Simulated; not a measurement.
BNH4BrCl: nudged elastic band (part 1 of 2)

- system: BNH4BrCl
- method: RKS revPBE-D4/def2-SVP

The run did not end well. It belongs to a series of runs on one base structure; here: band between the two ends.

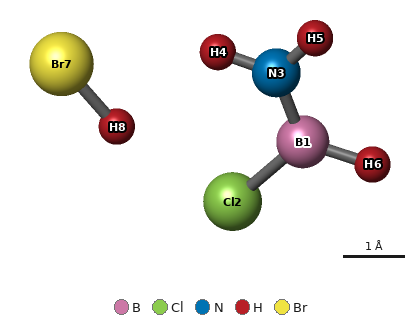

*The input geometry (ball-and-stick view, seen at a tilt; atoms are numbered from 1 in the order of the input).*

Input
```yaml
crystal:
  periodic: [false, false, false]
  atoms:
    - { symbol: B, position_ang: [-0.088554, -0.555456, -0.234311] }
    - { symbol: Cl, position_ang: [-0.834751, -0.147264, 1.35737] }
    - { symbol: "N", position_ang: [0.956789, 0.215646, -0.735944] }
    - { symbol: H, position_ang: [1.356115, 1.030021, -0.260143] }
    - { symbol: H, position_ang: [1.390807, 0.001153, -1.634066] }
    - { symbol: H, position_ang: [-0.53714, -1.51302, -0.825243] }
    - { symbol: Br, position_ang: [1.413002, 2.773697, 1.826848] }
    - { symbol: H, position_ang: [0.424232, 1.708224, 1.893787] }
basis:
  gaussian: { orbitals: def2-SVP }
hamiltonian:
  xc: revpbe
  dispersion: d4
neb:
  order_check: false
  images: 9
  f_tol: 0.05
  max_iterations: 60
  final_atoms:
    - { symbol: B, position_ang: [0.12073648, 0.71310818, -0.51557139] }
    - { symbol: Cl, position_ang: [-0.07302559, -0.38622978, 2.87651401] }
    - { symbol: "N", position_ang: [1.3076768, 0.08612994, -0.88371223] }
    - { symbol: H, position_ang: [1.31376236, -0.8284788, -1.33772064] }
    - { symbol: H, position_ang: [2.23581411, 0.46146773, -0.68244178] }
    - { symbol: H, position_ang: [-0.96930227, 0.24523014, -0.75141421] }
    - { symbol: Br, position_ang: [0.20413422, 2.44539531, 0.40264909] }
    - { symbol: H, position_ang: [-0.05929611, 0.77637828, 2.27999516] }
  initial_path:
    images:
      - { positions_ang: [[-0.088554, -0.555456, -0.234311], [-0.834751, -0.147264, 1.35737], [0.956789, 0.215646, -0.735944], [1.356115, 1.030021, -0.260143], [1.390807, 0.001153, -1.634066], [-0.53714, -1.51302, -0.825243], [1.413002, 2.773697, 1.826848], [0.424232, 1.708224, 1.893787]] }
      - { positions_ang: [[-0.06862599, -0.44613367, -0.18932311], [-0.66133884, -0.13345725, 1.5257834], [1.03449832, 0.18334701, -0.74788142], [1.45198803, 0.6557028, -0.42419721], [1.4661827, 0.19951319, -1.5169625], [-0.63464429, -1.21438516, -0.77921158], [1.14235674, 2.65637671, 1.62096646], [0.35008333, 1.61203738, 1.89912396]] }
      - { positions_ang: [[-0.04869798, -0.33681135, -0.14433521], [-0.48792667, -0.1196505, 1.6941968], [1.11220763, 0.15104802, -0.75981883], [1.54786106, 0.2813846, -0.58825143], [1.5415584, 0.39787338, -1.39985901], [-0.73214858, -0.91575033, -0.73318016], [0.87171148, 2.53905641, 1.41508491], [0.27593466, 1.51585076, 1.90446091]] }
      - { positions_ang: [[-0.02876997, -0.22748902, -0.09934732], [-0.31451451, -0.10584375, 1.86261021], [1.18991695, 0.11874902, -0.77175625], [1.64373408, -0.0929336, -0.75230564], [1.6169341, 0.59623357, -1.28275551], [-0.82965287, -0.61711549, -0.68714873], [0.60106622, 2.42173612, 1.20920337], [0.20178599, 1.41966414, 1.90979787]] }
      - { positions_ang: [[-0.00884196, -0.1181667, -0.05435942], [-0.14110234, -0.09203699, 2.03102361], [1.26762626, 0.08645003, -0.78369366], [1.73960711, -0.4672518, -0.91635985], [1.69230981, 0.79459376, -1.16565201], [-0.92715716, -0.31848065, -0.64111731], [0.33042096, 2.30441582, 1.00332183], [0.12763732, 1.32347752, 1.91513483]] }
      - { positions_ang: [[0.01108606, -0.00884437, -0.00937153], [0.03230982, -0.07823024, 2.19943701], [1.34533558, 0.05415104, -0.79563108], [1.83548014, -0.84156999, -1.08041407], [1.76768551, 0.99295395, -1.04854852], [-1.02466145, -0.01984582, -0.59508589], [0.0597757, 2.18709553, 0.79744029], [0.05348865, 1.22729091, 1.92047178]] }
      - { positions_ang: [[0.03301614, 0.13554614, -0.1106115], [0.01124274, -0.13983015, 2.33485241], [1.33780382, 0.06054682, -0.81324731], [1.73113659, -0.83895176, -1.13187538], [1.86131123, 0.88665671, -0.97532717], [-1.01358962, 0.03316937, -0.62635155], [0.0886474, 2.23875548, 0.71848205], [0.0309317, 1.13710838, 1.99237646]] }
      - { positions_ang: [[0.05494622, 0.27993665, -0.21185147], [-0.00982434, -0.20143006, 2.47026781], [1.33027207, 0.0669426, -0.83086354], [1.62679303, -0.83633352, -1.1833367], [1.95493695, 0.78035947, -0.90210582], [-1.00251778, 0.08618456, -0.65761722], [0.1175191, 2.29041544, 0.63952381], [0.00837475, 1.04692585, 2.06428113]] }
      - { positions_ang: [[0.07687631, 0.42432716, -0.31309145], [-0.03089142, -0.26302996, 2.60568321], [1.32274031, 0.07333838, -0.84847977], [1.52244947, -0.83371528, -1.23479801], [2.04856267, 0.67406222, -0.82888448], [-0.99144594, 0.13919975, -0.68888288], [0.14639081, 2.3420754, 0.56056557], [-0.0141822, 0.95674333, 2.13618581]] }
      - { positions_ang: [[0.09880639, 0.56871767, -0.41433142], [-0.0519585, -0.32462987, 2.74109861], [1.31520855, 0.07973416, -0.866096], [1.41810592, -0.83109704, -1.28625933], [2.14218839, 0.56776498, -0.75566313], [-0.9803741, 0.19221495, -0.72014854], [0.17526251, 2.39373535, 0.48160733], [-0.03673916, 0.8665608, 2.20809048]] }
      - { positions_ang: [[0.12073648, 0.71310818, -0.51557139], [-0.07302559, -0.38622978, 2.87651401], [1.3076768, 0.08612994, -0.88371223], [1.31376236, -0.8284788, -1.33772064], [2.23581411, 0.46146773, -0.68244178], [-0.96930227, 0.24523014, -0.75141421], [0.20413422, 2.44539531, 0.40264909], [-0.05929611, 0.77637828, 2.27999516]] }
```

Run as:
```bash
dft run input.yaml --threads 2 --pin off --max-ram 3072MiB --backend cpu --events-out ev --progress --plain --runs-dir out
```

The program's output
```
Engine: dft, aarch64-unknown-linux-gnu
Functional definition: revPBE
  parameter kappa = 1.245
  parameter beta = 0.06672455060314922
  exchange = pbe_x(kappa = kappa, mu = beta*pi^2/3)
  correlation = pbe_c(beta = beta)
1098 factors; their error is unknown
mean field evaluation 1: about -84773.3135 eV, gradient 5.6e1 eV
mean field evaluation 2: about -84751.2095 eV, gradient 1.0e2 eV
mean field evaluation 4: about -84779.9251 eV, gradient 6.9e0 eV
mean field evaluation 8: about -84779.9758 eV, gradient 1.6e-1 eV
mean field evaluation 16: about -84779.9759 eV, gradient 2.1e-5 eV
mean field -84779.97585826 eV, -3115.6066468596 hartree, gradient 2.1e-5 eV, S^2 0.000000; 0 other end points of the search recorded, 0 dependent functions left out
the calculation of the forces begins
reference -84779.97589926 eV, -3115.6066483662 hartree; 34, 34 occupied and 64, 64 virtual orbitals, 1098 factors
1098 factors; their error is unknown
mean field evaluation 32: about -84779.7815 eV, gradient 3.7e-5 eV
mean field -84779.78151988 eV, -3115.5995050557 hartree, gradient 3.7e-5 eV, S^2 0.000000; 0 other end points of the search recorded, 0 dependent functions left out
[... from here on the field's lines of each further geometry are left out, up to the last ...]
NEB iter   1: max|band force component| = 1.708e2 eV/Å  barrier→ = 31.4652 eV  barrier← = 31.2563 eV  Δτ_max = 0.2000 Å  (306 SCF iters)
NEB iter   2: max|band force component| = 5.769e1 eV/Å  barrier→ = 11.3712 eV  barrier← = 11.1623 eV  Δτ_max = 0.2000 Å  (291 SCF iters)
NEB iter   3: max|band force component| = 3.064e1 eV/Å  barrier→ = 6.1428 eV  barrier← = 5.9339 eV  Δτ_max = 0.2000 Å  (287 SCF iters)
NEB iter   4: max|band force component| = 1.179e1 eV/Å  barrier→ = 2.3549 eV  barrier← = 2.1460 eV  Δτ_max = 0.1981 Å  (281 SCF iters)
NEB iter   5: max|band force component| = 6.092e0 eV/Å  barrier→ = 1.6313 eV  barrier← = 1.4223 eV  Δτ_max = 0.2000 Å  (274 SCF iters)
NEB iter   6: max|band force component| = 3.496e0 eV/Å  barrier→ = 1.4359 eV  barrier← = 1.2270 eV  Δτ_max = 0.2000 Å  (276 SCF iters)
NEB iter   7: max|band force component| = 5.386e0 eV/Å  barrier→ = 1.3990 eV  barrier← = 1.1900 eV  Δτ_max = 0.0995 Å  (272 SCF iters)
NEB iter   8: max|band force component| = 1.568e0 eV/Å  barrier→ = 1.3917 eV  barrier← = 1.1828 eV  Δτ_max = 0.2000 Å  (253 SCF iters)
NEB iter   9: max|band force component| = 1.467e0 eV/Å  barrier→ = 1.3762 eV  barrier← = 1.1672 eV  Δτ_max = 0.1991 Å  (258 SCF iters)
NEB iter  10: max|band force component| = 8.000e-1 eV/Å  barrier→ = 1.3826 eV  barrier← = 1.1737 eV  Δτ_max = 0.2000 Å  (259 SCF iters)
NEB iter  11: max|band force component| = 8.667e-1 eV/Å  barrier→ = 1.3658 eV  barrier← = 1.1569 eV  Δτ_max = 0.0999 Å  (249 SCF iters)
NEB iter  12: max|band force component| = 5.580e-1 eV/Å  barrier→ = 1.3670 eV  barrier← = 1.1580 eV  Δτ_max = 0.0996 Å  (254 SCF iters)
NEB iter  13: max|band force component| = 1.986e-1 eV/Å  barrier→ = 1.3658 eV  barrier← = 1.1569 eV  CI = image 7  Δτ_max = 0.1246 Å  (261 SCF iters)
NEB iter  14: max|band force component| = 7.974e-1 eV/Å  barrier→ = 1.4272 eV  barrier← = 1.2183 eV  CI = image 7  Δτ_max = 0.0557 Å  (261 SCF iters)
NEB iter  15: max|band force component| = 2.066e-1 eV/Å  barrier→ = 1.4215 eV  barrier← = 1.2126 eV  CI = image 7  Δτ_max = 0.0354 Å  (252 SCF iters)
NEB iter  16: max|band force component| = 2.296e-1 eV/Å  barrier→ = 1.4179 eV  barrier← = 1.2089 eV  CI = image 7  Δτ_max = 0.0177 Å  (252 SCF iters)
NEB iter  17: max|band force component| = 1.123e-1 eV/Å  barrier→ = 1.4175 eV  barrier← = 1.2086 eV  CI = image 7  Δτ_max = 0.0214 Å  (239 SCF iters)
NEB iter  18: max|band force component| = 8.092e-2 eV/Å  barrier→ = 1.4151 eV  barrier← = 1.2062 eV  CI = image 7  Δτ_max = 0.0299 Å  (224 SCF iters)
NEB iter  19: max|band force component| = 8.161e-2 eV/Å  barrier→ = 1.4116 eV  barrier← = 1.2027 eV  CI = image 7  Δτ_max = 0.0303 Å  (222 SCF iters)
NEB iter  20: max|band force component| = 8.561e-2 eV/Å  barrier→ = 1.4065 eV  barrier← = 1.1976 eV  CI = image 7  Δτ_max = 0.0353 Å  (243 SCF iters)
NEB iter  21: max|band force component| = 1.081e-1 eV/Å  barrier→ = 1.3989 eV  barrier← = 1.1900 eV  CI = image 7  Δτ_max = 0.0354 Å  (223 SCF iters)
NEB iter  22: max|band force component| = 1.332e-1 eV/Å  barrier→ = 1.3923 eV  barrier← = 1.1834 eV  CI = image 7  Δτ_max = 0.0626 Å  (235 SCF iters)
NEB iter  23: max|band force component| = 1.319e-1 eV/Å  barrier→ = 1.3810 eV  barrier← = 1.1721 eV  CI = image 7  Δτ_max = 0.0704 Å  (254 SCF iters)
NEB iter  24: max|band force component| = 1.710e-1 eV/Å  barrier→ = 1.3604 eV  barrier← = 1.1515 eV  CI = image 7  Δτ_max = 0.0704 Å  (244 SCF iters)
NEB iter  25: max|band force component| = 1.783e-1 eV/Å  barrier→ = 1.3262 eV  barrier← = 1.1172 eV  CI = image 7  Δτ_max = 0.0355 Å  (249 SCF iters)
NEB iter  26: max|band force component| = 1.853e-1 eV/Å  barrier→ = 1.3082 eV  barrier← = 1.0993 eV  CI = image 7  Δτ_max = 0.0354 Å  (232 SCF iters)
NEB iter  27: max|band force component| = 1.826e-1 eV/Å  barrier→ = 1.2913 eV  barrier← = 1.0824 eV  CI = image 7  Δτ_max = 0.0354 Å  (246 SCF iters)
NEB iter  28: max|band force component| = 1.928e-1 eV/Å  barrier→ = 1.2688 eV  barrier← = 1.0598 eV  CI = image 7  Δτ_max = 0.0354 Å  (243 SCF iters)
NEB iter  29: max|band force component| = 2.117e-1 eV/Å  barrier→ = 1.2421 eV  barrier← = 1.0331 eV  CI = image 7  Δτ_max = 0.0355 Å  (243 SCF iters)
NEB iter  30: max|band force component| = 2.889e-1 eV/Å  barrier→ = 1.2300 eV  barrier← = 1.0211 eV  CI = image 7  Δτ_max = 0.0354 Å  (249 SCF iters)
NEB iter  31: max|band force component| = 2.677e-1 eV/Å  barrier→ = 1.2022 eV  barrier← = 0.9933 eV  CI = image 7  Δτ_max = 0.0718 Å  (245 SCF iters)
NEB iter  32: max|band force component| = 6.765e-1 eV/Å  barrier→ = 1.1959 eV  barrier← = 0.9870 eV  CI = image 6  Δτ_max = 0.0354 Å  (257 SCF iters)
NEB iter  33: max|band force component| = 4.778e-1 eV/Å  barrier→ = 1.1921 eV  barrier← = 0.9831 eV  CI = image 6  Δτ_max = 0.0708 Å  (227 SCF iters)
NEB iter  34: max|band force component| = 5.724e-1 eV/Å  barrier→ = 1.1849 eV  barrier← = 0.9760 eV  CI = image 6  Δτ_max = 0.1398 Å  (238 SCF iters)
NEB iter  35: max|band force component| = 6.128e-1 eV/Å  barrier→ = 1.2302 eV  barrier← = 1.0212 eV  CI = image 8  Δτ_max = 0.1391 Å  (259 SCF iters)
NEB iter  36: max|band force component| = 1.248e0 eV/Å  barrier→ = 1.2951 eV  barrier← = 1.0862 eV  CI = image 8  Δτ_max = 0.0712 Å  (263 SCF iters)
NEB iter  37: max|band force component| = 1.470e0 eV/Å  barrier→ = 1.2991 eV  barrier← = 1.0901 eV  CI = image 8  Δτ_max = 0.0356 Å  (255 SCF iters)
NEB iter  38: max|band force component| = 1.330e0 eV/Å  barrier→ = 1.2951 eV  barrier← = 1.0862 eV  CI = image 8  Δτ_max = 0.0354 Å  (234 SCF iters)
NEB iter  39: max|band force component| = 1.247e0 eV/Å  barrier→ = 1.2924 eV  barrier← = 1.0835 eV  CI = image 8  Δτ_max = 0.0717 Å  (243 SCF iters)
NEB iter  40: max|band force component| = 5.468e-1 eV/Å  barrier→ = 1.2903 eV  barrier← = 1.0814 eV  CI = image 8  Δτ_max = 0.1395 Å  (248 SCF iters)
NEB iter  41: max|band force component| = 4.813e-1 eV/Å  barrier→ = 1.2897 eV  barrier← = 1.0808 eV  CI = image 8  Δτ_max = 0.0705 Å  (255 SCF iters)
NEB iter  42: max|band force component| = 4.630e-1 eV/Å  barrier→ = 1.2891 eV  barrier← = 1.0802 eV  CI = image 8  Δτ_max = 0.0707 Å  (256 SCF iters)
NEB iter  43: max|band force component| = 4.429e-1 eV/Å  barrier→ = 1.2886 eV  barrier← = 1.0796 eV  CI = image 8  Δτ_max = 0.0707 Å  (250 SCF iters)
NEB iter  44: max|band force component| = 5.509e-1 eV/Å  barrier→ = 1.2879 eV  barrier← = 1.0790 eV  CI = image 8  Δτ_max = 0.0354 Å  (252 SCF iters)
NEB iter  45: max|band force component| = 5.130e-1 eV/Å  barrier→ = 1.2873 eV  barrier← = 1.0784 eV  CI = image 8  Δτ_max = 0.0354 Å  (255 SCF iters)
NEB iter  46: max|band force component| = 4.458e-1 eV/Å  barrier→ = 1.2868 eV  barrier← = 1.0778 eV  CI = image 8  Δτ_max = 0.0354 Å  (250 SCF iters)
NEB iter  47: max|band force component| = 3.849e-1 eV/Å  barrier→ = 1.2860 eV  barrier← = 1.0771 eV  CI = image 8  Δτ_max = 0.0708 Å  (245 SCF iters)
NEB iter  48: max|band force component| = 4.823e-1 eV/Å  barrier→ = 1.2848 eV  barrier← = 1.0758 eV  CI = image 8  Δτ_max = 0.0355 Å  (251 SCF iters)
NEB iter  49: max|band force component| = 4.108e-1 eV/Å  barrier→ = 1.2836 eV  barrier← = 1.0747 eV  CI = image 8  Δτ_max = 0.0354 Å  (252 SCF iters)
NEB iter  50: max|band force component| = 3.652e-1 eV/Å  barrier→ = 1.2826 eV  barrier← = 1.0737 eV  CI = image 8  Δτ_max = 0.0354 Å  (253 SCF iters)
NEB iter  51: max|band force component| = 4.100e-1 eV/Å  barrier→ = 1.2814 eV  barrier← = 1.0724 eV  CI = image 8  Δτ_max = 0.0706 Å  (248 SCF iters)
NEB iter  52: max|band force component| = 4.246e-1 eV/Å  barrier→ = 1.2787 eV  barrier← = 1.0698 eV  CI = image 8  Δτ_max = 0.1406 Å  (253 SCF iters)
NEB iter  53: max|band force component| = 4.628e-1 eV/Å  barrier→ = 1.2728 eV  barrier← = 1.0638 eV  CI = image 8  Δτ_max = 0.2000 Å  (253 SCF iters)
NEB iter  54: max|band force component| = 6.359e-1 eV/Å  barrier→ = 1.2716 eV  barrier← = 1.0626 eV  CI = image 4  Δτ_max = 0.1010 Å  (268 SCF iters)
NEB iter  55: max|band force component| = 6.100e-1 eV/Å  barrier→ = 1.2445 eV  barrier← = 1.0356 eV  CI = image 8  Δτ_max = 0.1032 Å  (251 SCF iters)
NEB iter  56: max|band force component| = 7.536e-1 eV/Å  barrier→ = 1.2586 eV  barrier← = 1.0497 eV  CI = image 8  Δτ_max = 0.0499 Å  (255 SCF iters)
NEB iter  57: max|band force component| = 5.670e-1 eV/Å  barrier→ = 1.2582 eV  barrier← = 1.0492 eV  CI = image 8  Δτ_max = 0.0501 Å  (254 SCF iters)
NEB iter  58: max|band force component| = 5.985e-1 eV/Å  barrier→ = 1.2569 eV  barrier← = 1.0480 eV  CI = image 8  Δτ_max = 0.0250 Å  (256 SCF iters)
NEB iter  59: max|band force component| = 5.037e-1 eV/Å  barrier→ = 1.2557 eV  barrier← = 1.0468 eV  CI = image 8  Δτ_max = 0.0256 Å  (245 SCF iters)
the calculation of the forces begins
reference -84778.71594073 eV, -3115.5603457442 hartree; 34, 34 occupied and 64, 64 virtual orbitals, 1098 factors
these checks for a lower state are left out or cut short: starts, cluster_reference, orbital_swaps, neighbouring_geometries, increment
1098 factors; their error is unknown
mean field -84779.67932610 eV, -3115.5957495035 hartree, gradient 2.1e-5 eV, S^2 0.000000; 0 other end points of the search recorded, 0 dependent functions left out
the calculation of the forces begins
reference -84779.67936605 eV, -3115.5957509718 hartree; 34, 34 occupied and 64, 64 virtual orbitals, 1098 factors
NEB iter  60: max|band force component| = 3.643e-1 eV/Å  barrier→ = 1.2544 eV  barrier← = 1.0455 eV  CI = image 8  Δτ_max = 0.0502 Å  (246 SCF iters)
```

Run time: the revPBE-D4/def2-SVP path search behind this (8 atoms in its input) lasted 13 min of wall time on 2 threads of Arm Neoverse V2, with a peak memory of 0.13 GiB. The host was shared, and the program was a development build.
